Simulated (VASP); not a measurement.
# MgI2: band edges, masses and strain, part 2 of 8

Wanted: where the band edges of MgI2 lie, how heavy the carriers are and how strain moves the gap. The cell is generated by rule, not measured, and may not be a known phase.

VASP 6.6.1, plane waves and PAW; the level of theory is named at each step.

So far, least gap on mesh and path (eV): step 3 (bands on a dense mesh) 0.342.

### Step 4. Effective masses

Level of this step: PBE; plane waves and PAW (Mg, I); invented cell (VASP).

Masses follow from the curvature at each edge; two step lengths test the parabola and the numerical noise.

Input file INCAR:

```
SYSTEM = MgI2
PREC = Accurate
ENCUT = 400
EDIFF = 1E-08
NELM = 100
ISMEAR = 0
SIGMA = 0.02
LREAL = .FALSE.
ALGO = Normal
GGA = PE
NBANDS = 14
LORBIT = 11
LWAVE = .FALSE.
LCHARG = .FALSE.
KPAR = 4
```

Input file POSCAR:

```
MgI2
1.0
    0.0000000000      3.5065900000      3.5065900000
    3.5065900000      0.0000000000      3.5065900000
    3.5065900000      3.5065900000      0.0000000000
Mg I
1 2
Direct
    0.0000000000      0.0000000000      0.0000000000
    0.2500000000      0.2500000000      0.2500000000
    0.7500000000      0.7500000000      0.7500000000
```

Input file KPOINTS:

```
Automatic mesh
0
Gamma
8 8 8
0 0 0
```

Input file KPOINTS_OPT:

```
points round the band edges
26
Reciprocal
  0.5000000000   0.0000000000   0.5000000000 1
  0.5000000000   0.5000000000   0.0000000000 1
  0.5000000000  -0.0044647291   0.4955352709 1
  0.5000000000   0.0044647291   0.5044647291 1
  0.4955352709   0.0000000000   0.4955352709 1
  0.5044647291   0.0000000000   0.5044647291 1
  0.4955352709  -0.0044647291   0.5000000000 1
  0.5044647291   0.0044647291   0.5000000000 1
  0.5000000000  -0.0167427340   0.4832572660 1
  0.5000000000   0.0167427340   0.5167427340 1
  0.4832572660   0.0000000000   0.4832572660 1
  0.5167427340   0.0000000000   0.5167427340 1
  0.4832572660  -0.0167427340   0.5000000000 1
  0.5167427340   0.0167427340   0.5000000000 1
  0.5000000000   0.4955352709  -0.0044647291 1
  0.5000000000   0.5044647291   0.0044647291 1
  0.4955352709   0.5000000000  -0.0044647291 1
  0.5044647291   0.5000000000   0.0044647291 1
  0.4955352709   0.4955352709   0.0000000000 1
  0.5044647291   0.5044647291   0.0000000000 1
  0.5000000000   0.4832572660  -0.0167427340 1
  0.5000000000   0.5167427340   0.0167427340 1
  0.4832572660   0.5000000000  -0.0167427340 1
  0.5167427340   0.5000000000   0.0167427340 1
  0.4832572660   0.4832572660   0.0000000000 1
  0.5167427340   0.5167427340   0.0000000000 1
```

PAW data sets: Mg and I (PBE family, release 64).

The run is started by

```
$ mpirun -np 4 vasp_std
```

Output:

```text
[... set-up lines as in an earlier step ...]
 entering main loop
       N       E                     dE             d eps       ncg     rms          rms(c)
[... 11 cycles as in an earlier step ...]
DAV:  12    -0.588660390657E+01   -0.17879E-06   -0.25830E-06  1034   0.918E-03    0.240E-03
DAV:  13    -0.588660404159E+01   -0.13503E-06   -0.14683E-07   938   0.212E-03    0.383E-03
DAV:  14    -0.588660413969E+01   -0.98104E-07   -0.70821E-08  1028   0.133E-03    0.142E-03
DAV:  15    -0.588660410729E+01    0.32401E-07   -0.14299E-09   628   0.262E-04    0.613E-04
DAV:  16    -0.588660409721E+01    0.10081E-07   -0.49641E-10   502   0.137E-04    0.117E-04
DAV:  17    -0.588660409865E+01   -0.14383E-08   -0.15450E-10   454   0.737E-05
   1 F= -.58866041E+01 E0= -.58866041E+01  d E =-.383996E-29
 Start KPOINTS_OPT (optional k-point list driver)
k-point batch [1-26\26]
       N       E                     dE             ncg
DAV:   1     0.192305264011E+04   -0.89318E+04      728
DAV:   2     0.269659279048E+03   -0.16534E+04     1028
DAV:   3     0.154976605623E+03   -0.11468E+03      998
DAV:   4     0.153175327051E+03   -0.18013E+01     1054
DAV:   5     0.153154663183E+03   -0.20664E-01      986
DAV:   6     0.153153878510E+03   -0.78467E-03     1098
DAV:   7     0.153153853533E+03   -0.24978E-04      974
DAV:   8     0.153153852177E+03   -0.13562E-05      882
DAV:   9     0.153153852132E+03   -0.44529E-07      818
DAV:  10     0.153153852128E+03   -0.42126E-08      750
```

It took 16 s on 4 MPI ranks of AMD EPYC 7R43, shared host; peak memory 0.7 GiB; 60 s of CPU time.

From OUTCAR (step 4):

```text
The static configuration has the point symmetry O_h .

 Found     29 irreducible k-points:

   NELECT =      16.0000    total number of electrons

 E-fermi :   5.8940

 k-point     1 :       0.0000    0.0000    0.0000
  band No.  band energies     occupation
    ...
      4       1.6124      2.00000
      5       1.6124      2.00000
      6       4.1061      2.00000
      7       4.1061      2.00000
      8       4.1061      2.00000
      9       6.7666      0.00000
     10       8.0737      0.00000
     11       8.0737      0.00000
     12       8.0737      0.00000
     13      10.0667      0.00000
    ...

 k-point     2 :       0.1250    0.0000    0.0000
  band No.  band energies     occupation
    ...
      4       1.6438      2.00000
      5       1.6438      2.00000
      6       3.6425      2.00000
      7       3.8873      2.00000
      8       3.8873      2.00000
      9       7.3137      0.00000
     10       8.2659      0.00000
     11       8.2659      0.00000
     12       8.3172      0.00000
     13      10.5226      0.00000
    ...

  Total        5.3205548      5.3205548      5.3205548      0.0000000      0.0000000     -0.0000000
  in kB       98.8513344     98.8513344     98.8513344      0.0000000      0.0000000     -0.0000000
  external PRESSURE =      98.8513344 kB  Pullay stress =       0.0000000 kB

 POSITION                                       TOTAL-FORCE (eV/Angst)
 -----------------------------------------------------------------------------------
      0.00000      0.00000      0.00000        -0.000000      0.000000     -0.000000
      1.75330      1.75330      1.75330         0.000000      0.000000      0.000000
      5.25989      5.25989      5.25989        -0.000000     -0.000000     -0.000000
 -----------------------------------------------------------------------------------
    total drift:                               -0.000000     -0.000000      0.000000

  FREE ENERGIE OF THE ION-ELECTRON SYSTEM (eV)
  ---------------------------------------------------
  free  energy   TOTEN  =        -5.8866040987 eV

  energy  without entropy=       -5.8866040987  energy(sigma->0) =       -5.88660410

[... 9 parts as in an earlier step ...]

[... 5 further parts left out ...]
```

This step gave:

- SCF cycles: 17
- bands: 14
- irreducible k-points: 29
- Fermi energy: 5.894 eV
- pressure: 9.885 GPa
- least direct gap at k: 0.5, 0.5, 0

Central differences; holes have negative curvature. Effective masses along the Cartesian axes:

| edge | band from the gap | direction | step (Å⁻¹) | mass (electron masses) |
| --- | --- | --- | --- | --- |
| VBM | -1 | x | 0.008 | -1.491 |
| VBM | -1 | y | 0.008 | -0.1871 |
| VBM | -1 | z | 0.008 | -1.491 |
| VBM | -1 | x | 0.03 | -1.494 |
| VBM | -1 | y | 0.03 | -0.1878 |
| VBM | -1 | z | 0.03 | -1.494 |
| CBM | 1 | x | 0.008 | 0.3388 |
| CBM | 1 | y | 0.008 | 0.3388 |
| CBM | 1 | z | 0.008 | 1.238 |
| CBM | 1 | x | 0.03 | 0.3392 |
| CBM | 1 | y | 0.03 | 0.3392 |
| CBM | 1 | z | 0.03 | 1.239 |

At 9.9 GPa the cell is away from the equilibrium volume of this level: left free, it would expand.

### Step 5. Bands with spin-orbit coupling

This step: PBE, spin-orbit coupling; plane waves and PAW (Mg, I); invented cell (VASP 6.6.1).

Spin-orbit coupling can split and shift the band edges, more so for heavy elements, so the bands are solved again with spinors.

Input file INCAR:

```
SYSTEM = MgI2
PREC = Accurate
ENCUT = 400
EDIFF = 1E-06
NELM = 100
ISMEAR = 0
SIGMA = 0.02
LREAL = .FALSE.
ALGO = Normal
GGA = PE
LNONCOLLINEAR = .TRUE.
MAGMOM = 0 0 0 0 0 0 0 0 0
NBANDS = 28
GGA_COMPAT = .FALSE.
LASPH = .TRUE.
LSORBIT = .TRUE.
LORBIT = 11
LWAVE = .FALSE.
LCHARG = .FALSE.
KPAR = 4
ISIF = 2
```

POSCAR is that of step 4.

KPOINTS is that of step 4.

Input file KPOINTS_OPT:

```
Line mode
16
Line-mode
Reciprocal
  0.00000000   0.00000000   0.00000000 GAMMA
  0.50000000   0.00000000   0.50000000 X

  0.50000000   0.00000000   0.50000000 X
  0.50000000   0.25000000   0.75000000 W

  0.50000000   0.25000000   0.75000000 W
  0.37500000   0.37500000   0.75000000 K

  0.37500000   0.37500000   0.75000000 K
  0.00000000   0.00000000   0.00000000 GAMMA

  0.00000000   0.00000000   0.00000000 GAMMA
  0.50000000   0.50000000   0.50000000 L

  0.50000000   0.50000000   0.50000000 L
  0.62500000   0.25000000   0.62500000 U

  0.62500000   0.25000000   0.62500000 U
  0.50000000   0.25000000   0.75000000 W

  0.50000000   0.25000000   0.75000000 W
  0.50000000   0.50000000   0.50000000 L

  0.50000000   0.50000000   0.50000000 L
  0.37500000   0.37500000   0.75000000 K

  0.62500000   0.25000000   0.62500000 U
  0.50000000   0.00000000   0.50000000 X
```

The run is started by

```
$ mpirun -np 4 vasp_ncl
```

Output:

```text
[... set-up lines as in an earlier step ...]
 entering main loop
       N       E                     dE             d eps       ncg     rms          rms(c)
DAV:   1     0.714682078735E+02    0.71468E+02   -0.50354E+03  1624   0.750E+02
DAV:   2    -0.245752916635E+00   -0.71714E+02   -0.66023E+02  2156   0.136E+02
DAV:   3    -0.632069081836E+01   -0.60749E+01   -0.60289E+01  2112   0.431E+01
DAV:   4    -0.644799747715E+01   -0.12731E+00   -0.12725E+00  2064   0.732E+00
DAV:   5    -0.645041065283E+01   -0.24132E-02   -0.24131E-02  1968   0.101E+00    0.852E+00
DAV:   6    -0.620942853037E+01    0.24098E+00   -0.20550E-01  1820   0.233E+00    0.537E+00
DAV:   7    -0.615452586881E+01    0.54903E-01   -0.13730E-01  1948   0.188E+00    0.284E+00
DAV:   8    -0.615686150531E+01   -0.23356E-02   -0.90959E-03  2036   0.527E-01    0.802E-01
DAV:   9    -0.615535554933E+01    0.15060E-02   -0.70290E-03  1728   0.436E-01    0.110E-01
DAV:  10    -0.615539175806E+01   -0.36209E-04   -0.32544E-04  1828   0.109E-01    0.439E-02
DAV:  11    -0.615543105111E+01   -0.39293E-04   -0.17465E-05  1916   0.268E-02    0.324E-02
DAV:  12    -0.615547521397E+01   -0.44163E-04   -0.45067E-05  1736   0.411E-02    0.525E-03
DAV:  13    -0.615547716882E+01   -0.19548E-05   -0.20979E-06  1932   0.846E-03    0.328E-03
DAV:  14    -0.615547788906E+01   -0.72025E-06   -0.88661E-07  1520   0.552E-03
   1 F= -.61554779E+01 E0= -.61554779E+01  d E =-.106239E-26  mag=     0.0000     0.0000    -0.0000
 Start KPOINTS_OPT (optional k-point list driver)
k-point batch [1-29\160]
       N       E                     dE             ncg
DAV:   1     0.219517818046E+04   -0.59394E+04     1624
DAV:   2     0.239535540042E+03   -0.19556E+04     2192
DAV:   3     0.669445826101E+02   -0.17259E+03     2068
DAV:   4     0.633537208659E+02   -0.35909E+01     2124
DAV:   5     0.632823935801E+02   -0.71327E-01     2024
DAV:   6     0.632789851435E+02   -0.34084E-02     2224
DAV:   7     0.632789167602E+02   -0.68383E-04     2044
DAV:   8     0.632789133025E+02   -0.34577E-05     1608
DAV:   9     0.632789130947E+02   -0.20775E-06     1376
[...]
k-point batch [146-160\160]
       N       E                     dE             ncg
DAV:   1     0.631093412116E+04   -0.50471E+04      840
DAV:   2     0.531821294306E+04   -0.99272E+03     1192
DAV:   3     0.523683691063E+04   -0.81376E+02     1080
DAV:   4     0.523520391358E+04   -0.16330E+01     1140
DAV:   5     0.523517989981E+04   -0.24014E-01     1060
DAV:   6     0.523517885859E+04   -0.10412E-02     1208
DAV:   7     0.523517884457E+04   -0.14013E-04     1036
DAV:   8     0.523517884405E+04   -0.52007E-06      884
```

The job ended after 2.2 min (4 MPI ranks; peak memory 1.4 GiB; 8.6 min of CPU time).

From OUTCAR (step 5):

```text
   k-points           NKPTS =     29   k-points in BZ     NKDIM =     29   number of bands    NBANDS=     28

   NELECT =      16.0000    total number of electrons

 E-fermi :   5.8867

 k-point     1 :       0.0000    0.0000    0.0000
  band No.  band energies     occupation
    ...
     12       3.4096      1.00000
     13       4.4217      1.00000
     14       4.4217      1.00000
     15       4.4217      1.00000
     16       4.4217      1.00000
     17       6.7732      0.00000
     18       6.7732      0.00000
     19       8.0352      0.00000
     20       8.0352      0.00000
     21       8.0958      0.00000
    ...

  Total        5.3605396      5.3605396      5.3605396     -0.0000000     -0.0000000     -0.0000000
  in kB       99.5942180     99.5942180     99.5942180     -0.0000000     -0.0000000     -0.0000000
  external PRESSURE =      99.5942180 kB  Pullay stress =       0.0000000 kB

 POSITION                                       TOTAL-FORCE (eV/Angst)
 -----------------------------------------------------------------------------------
      0.00000      0.00000      0.00000         0.000000      0.000000      0.000000
      1.75330      1.75330      1.75330         0.000000      0.000000     -0.000000
      5.25989      5.25989      5.25989        -0.000000     -0.000000      0.000000
 -----------------------------------------------------------------------------------
    total drift:                               -0.000000      0.000000      0.000000

  FREE ENERGIE OF THE ION-ELECTRON SYSTEM (eV)
  ---------------------------------------------------
  free  energy   TOTEN  =        -6.1554778891 eV

  energy  without entropy=       -6.1554778891  energy(sigma->0) =       -6.15547789

 Spin-Orbit-Coupling matrix elements
 Ion:    1  E_soc:     -0.0000262
 Ion:    2  E_soc:     -0.2702942
 Ion:    3  E_soc:     -0.2702942

 magnetization (x)
# of ion       s       p       d       tot
------------------------------------------
    1        0.000   0.000  -0.000   0.000
    2        0.000   0.000   0.000   0.000
    3        0.000   0.000   0.000   0.000
--------------------------------------------------
tot          0.000   0.000  -0.000   0.000

 magnetization (y)
# of ion       s       p       d       tot
------------------------------------------
    1        0.000   0.000  -0.000   0.000
    2        0.000   0.000   0.000   0.000
    3        0.000   0.000   0.000   0.000
--------------------------------------------------
tot          0.000   0.000  -0.000   0.000

 magnetization (z)
# of ion       s       p       d       tot
------------------------------------------
    1        0.000  -0.000  -0.000  -0.000
    2        0.000   0.000   0.000   0.000
    3        0.000  -0.000   0.000  -0.000
--------------------------------------------------
tot          0.000  -0.000  -0.000  -0.000

[... 7 parts as in an earlier step ...]

[... 9 further parts left out ...]
```

LASPH is switched on together with spin-orbit coupling, so the change from the scalar run holds both.

This step gave:

```
SCF cycles                        : 14
bands                             : 28
free energy (TOTEN)               : -6.155 eV
Fermi energy                      : 5.887 eV
pressure                          : 9.959 GPa
least gap on mesh and path        : 0.3556 eV
least direct gap on mesh and path : 0.3556 eV
valence top at k                  : 0.5, 0.5, 0
```

The spin moment in the PAW sphere vanishes on all atoms.

On-site spin-orbit energy by atom:

| atom | on-site spin-orbit energy (eV) |
| --- | --- |
| Mg1 | 0.000 |
| I2 | -0.270 |
| I3 | -0.270 |

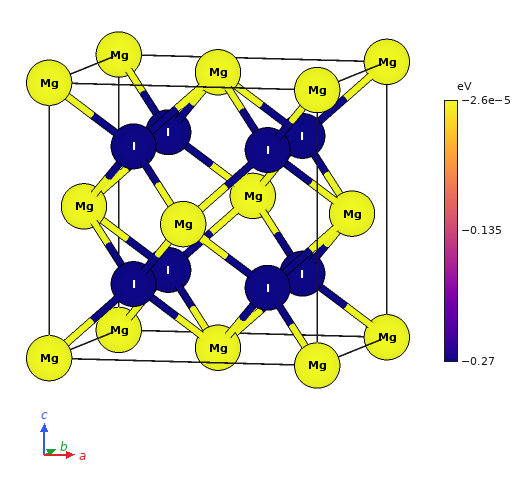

Atoms coloured by on-site spin-orbit energy. Some periodic images of atoms are drawn too.

The electronic bands at the labelled points (eV, zero at the valence-band top; v1 is the highest filled band, c1 the lowest empty one):

| point | v4 | v3 | v2 | v1 | c1 | c2 | c3 | c4 |
| --- | --- | --- | --- | --- | --- | --- | --- | --- |
| Γ | -1.32 | -1.32 | -1.32 | -1.32 | 1.03 | 1.03 | 2.29 | 2.29 |
| X | -0.38 | -0.38 | 0.00 | 0.00 | 0.36 | 0.36 | 4.34 | 4.34 |
| W | -0.50 | -0.50 | -0.31 | -0.31 | 1.76 | 1.76 | 3.27 | 3.27 |
| K | -1.30 | -1.30 | -0.25 | -0.25 | 1.37 | 1.37 | 4.58 | 4.58 |
| Γ | -1.32 | -1.32 | -1.32 | -1.32 | 1.03 | 1.03 | 2.29 | 2.29 |
| L | -3.24 | -3.24 | -3.00 | -3.00 | 3.11 | 3.11 | 4.84 | 4.84 |
| U | -1.30 | -1.30 | -0.25 | -0.25 | 1.37 | 1.37 | 4.58 | 4.58 |
| W | -0.50 | -0.50 | -0.31 | -0.31 | 1.76 | 1.76 | 3.27 | 3.27 |
| L | -3.24 | -3.24 | -3.00 | -3.00 | 3.11 | 3.11 | 4.84 | 4.84 |
| K | -1.30 | -1.30 | -0.25 | -0.25 | 1.37 | 1.37 | 4.58 | 4.58 |
| jump to U | -1.30 | -1.30 | -0.25 | -0.25 | 1.37 | 1.37 | 4.58 | 4.58 |
| X | -0.38 | -0.38 | 0.00 | 0.00 | 0.36 | 0.36 | 4.34 | 4.34 |

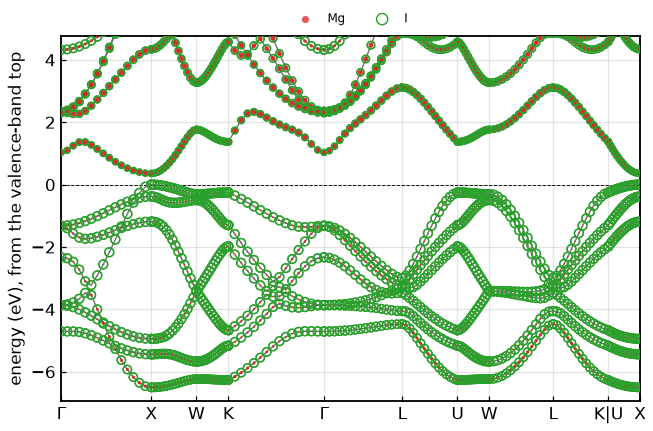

Electronic bands along the path; dots are coloured as in the legend, and their area grows with the weight.

(Continued in part 3 of 8.)

[Lines on the potential files, build, host, timing and source positions are cut from VASP's logs without a mark.]

[Logs are printed without paths, hosts, clocks, repeated set-up lines and the standing remarks that a program may print on its own settings, such as how far it seeks lower states.]

[Hosts, paths, dates, database ids (printed as entryN), source tags and the programs' standing remarks are cut or masked in the printed files.]

[In band tables of VASP the shares of atoms and orbitals are scaled to a sum of 1 inside the atoms' spheres.]
